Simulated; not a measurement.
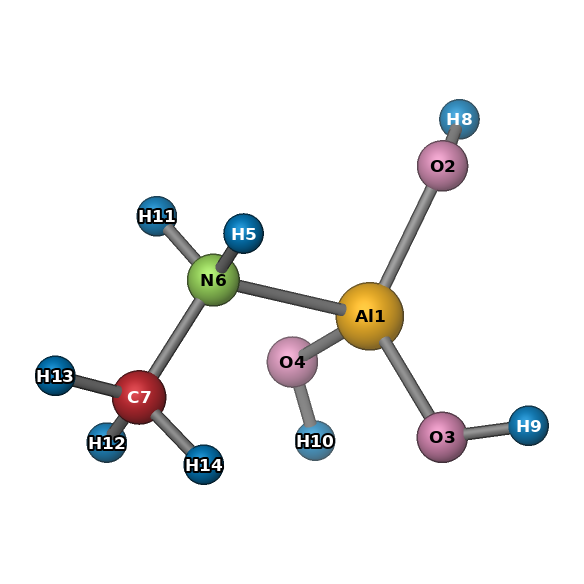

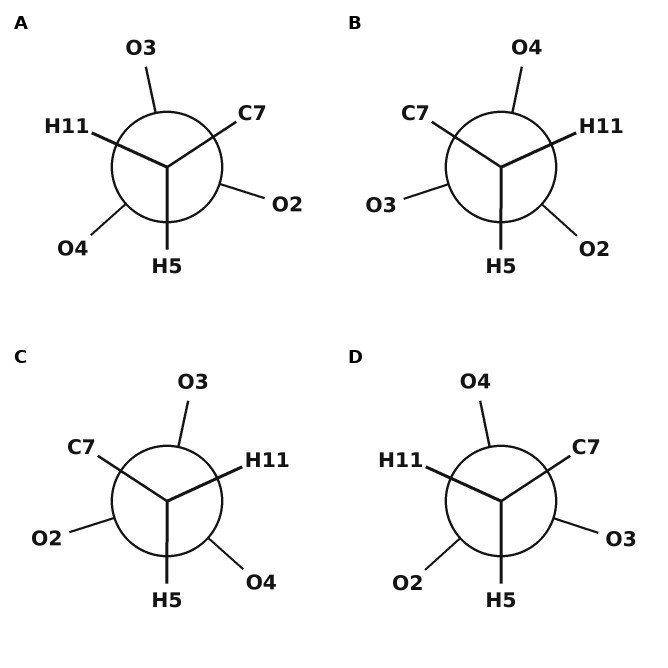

Depth is shown by fading: the farther an atom, the more it takes the colour of the background. Bonds that would overlap in a projection are set slightly apart. The geometry was computed by an optimisation with PBE0-D4/def2-TZVP.

Question: Which Newman projection shows the view along N6–Al1, with N6 in front?

Answer: B. The torsion angle C7–N6–Al1–O2 is −171°, antiperiplanar (anti).

The PBE0-D4/def2-TZVP run behind this (14 atoms in its input) needed 3.4 min of wall time on 8 threads of Intel Xeon at 2.5 GHz. The host was shared, and the program was a development build.
